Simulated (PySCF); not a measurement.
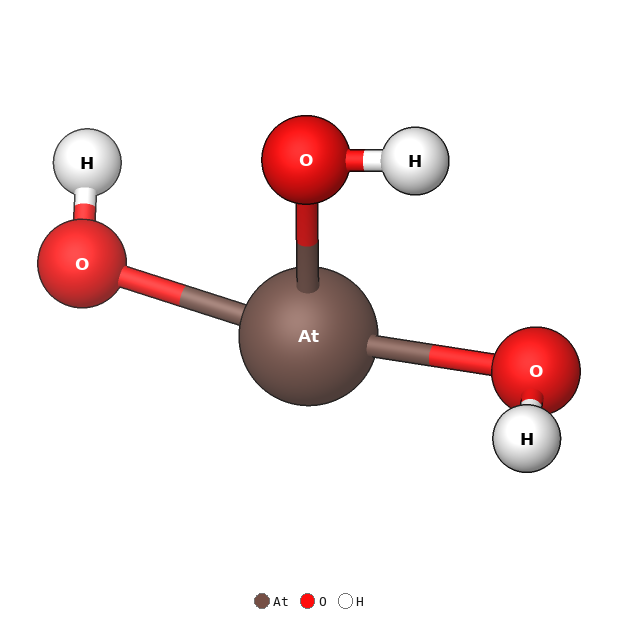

The computed structure is the end point of a PBE0/def2-SVP with core potentials optimisation. Properties computed with RKS-based PBE0, At def2-SVP with ECP60, O def2-SVP, H def2-SVP; scalar-relativistic core potentials; density fitting (PySCF 2.14.0).

Computed properties:

The species is AtH3O3.
- dipole moment: 1.78 D
- HOMO energy (Kohn–Sham orbital): −7.32 eV
- LUMO energy (Kohn–Sham orbital): −2.62 eV
- HOMO–LUMO gap: 4.69 eV
- mean static polarisability: 46.5 bohr³
- ideal-gas entropy at 298 K (rigid rotor, harmonic): 341.3 J/(mol K)
- harmonic zero-point energy: 105.3 kJ/mol

Run time: the PySCF run behind this (7 atoms in its input) needed 80 s (wall time) on 4 threads (processor not recorded).
